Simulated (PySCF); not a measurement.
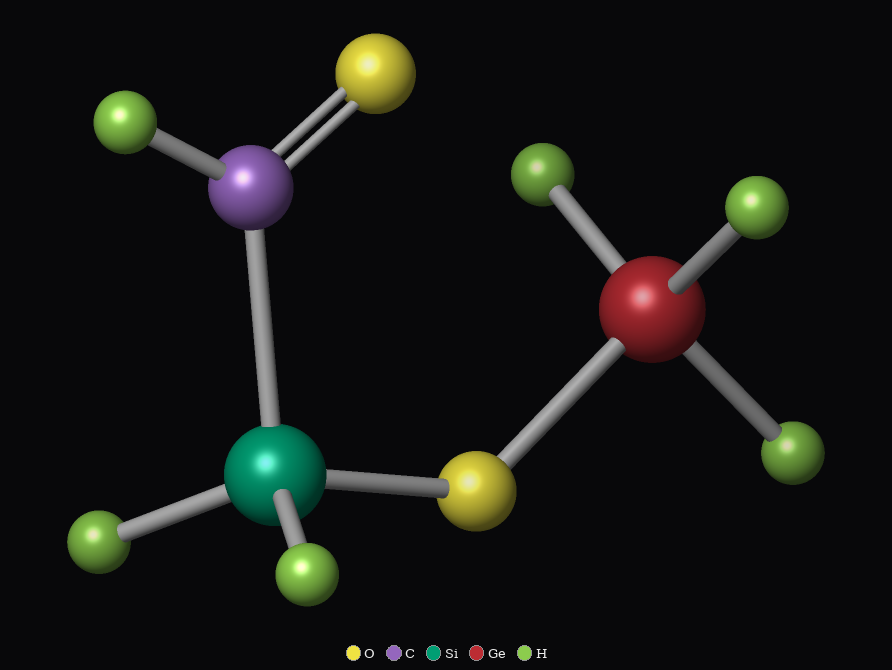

Double and triple bonds are drawn as two and three sticks.

The geometry was computed by an optimisation with GFN2-xTB. No frequency run is at hand to confirm it as a minimum.

Describe the molecule.

Formula CH₆GeO₂Si. Its SMILES string is `O=C[SiH2][O][GeH3]`. Among its groups: Si–H bond, Si–O bond. The point group is Cs. Coordination: 1 C trigonal planar; 1 Si tetrahedral; 1 O bent; 1 Ge tetrahedral.

More results for the same structure follow; atom numbers are the same in all pictures, views and colours differ.

## Shape

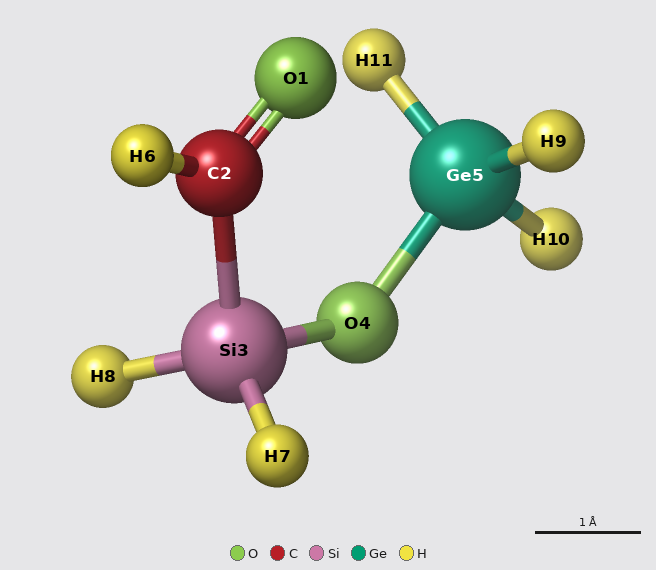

No frequency run is at hand to confirm it as a minimum.

Give the bond lengths.

```
   bond  length (Å)
  O1–C2       1.209
 C2–Si3       1.922
  C2–H6       1.108
 Si3–O4       1.603
 Si3–H7       1.459
 Si3–H8       1.459
 O4–Ge5       1.790
 Ge5–H9       1.492
Ge5–H10       1.506
Ge5–H11       1.492
```

## Polarisability

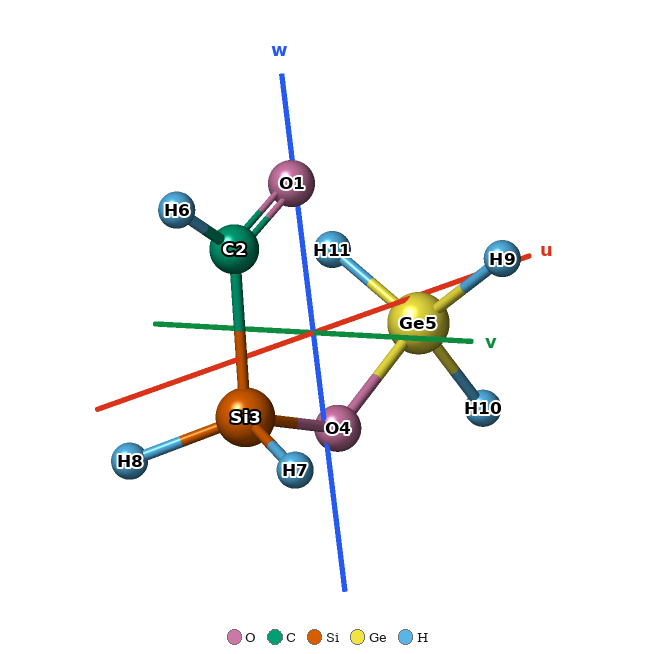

The lines u, v and w are the principal axes of the static dipole polarisability. No frequency run is at hand to confirm it as a minimum. Level of theory: B3LYP/def2-SVPD (PySCF 2.14.0).

> Along which axis is the molecule most polarisable, and along which least?

Most along u, least along v.

> Give the three principal values.

u 83.3, v 61.7, w 73.0 bohr³; mean 72.7, anisotropy 18.7 bohr³.

## Excitation

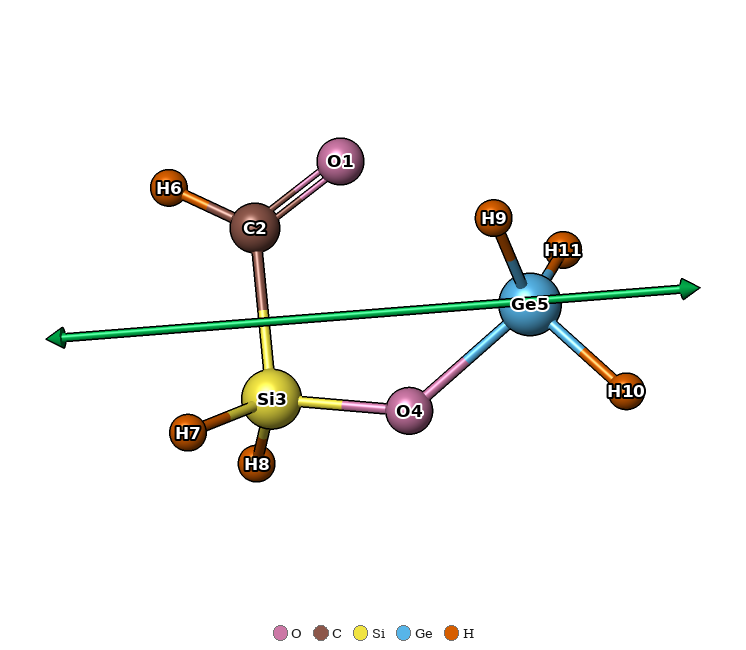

The double arrow shows the direction of the transition dipole to excited singlet state 5 (its length means nothing). No frequency run is at hand to confirm it as a minimum. Level of theory: TDDFT B3LYP/def2-SVPD, vertical, gas phase, core orbitals frozen in the response (PySCF 2.14.0).

> How is the transition polarised?

Nearly parallel to the Si3–O4 bond.

> Give its energy, strength and character.

6.20 eV (200 nm), oscillator strength 0.026, mainly HOMO → LUMO+2 (weight 0.96); transition dipole 1.04 D.

## Core levels

No frequency run is at hand to confirm it as a minimum. Properties computed with delta-SCF UKS SCAN, pcX-2 on the ionised atom, pcseg-1 elsewhere, spin-free X2C (PySCF 2.14.0).

Give the core-electron binding energies (to vacuum; p and d levels without spin–orbit splitting) of O1 1s, C2 1s, Si3 1s, Si3 2p, O4 1s.

```json
{"atom": "O1", "level": "1s", "binding energy (eV)": "538.6"}
{"atom": "C2", "level": "1s", "binding energy (eV)": "293.2"}
{"atom": "Si3", "level": "1s", "binding energy (eV)": "1847.1"}
{"atom": "Si3", "level": "2p", "binding energy (eV)": "107.5"}
{"atom": "O4", "level": "1s", "binding energy (eV)": "537.3"}
```

The geometry is semi-empirical. Around Ge, Si such bond lengths and angles can be off by a tenth of an ångström or more and by several degrees, and values that hang on the shape move with them.

Run times: of two timed runs behind this (inputs of 11 atoms), the shorter needed 51 s of wall time and the longer 83 s, on one thread of Arm Neoverse N1. Of these: TDDFT B3LYP/def2-SVPD, 51 s. The hosts were shared, so the times are rough.
